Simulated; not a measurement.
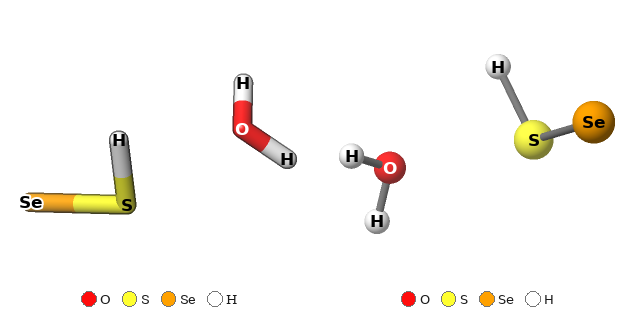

The picture comes from a calculation with the program.

The same structure drawn twice, from different directions.

State: charge +1, singlet.

Identify the structure.

It has 6 atoms: 3 hydrogen, 1 oxygen, 1 sulfur and 1 selenium (H₃OSSe⁺). Judged by distances it falls into 2 fragments: H2O, HSSe. This geometry has C1 symmetry. Coordination: 1 O bent; 1 S bent.

The PBE0-D4/def2-TZVP run behind this (6 atoms in its input) needed 29 s of wall time on 2 threads of Arm Neoverse V1. The host was shared, so the time is rough. The program was a development build.
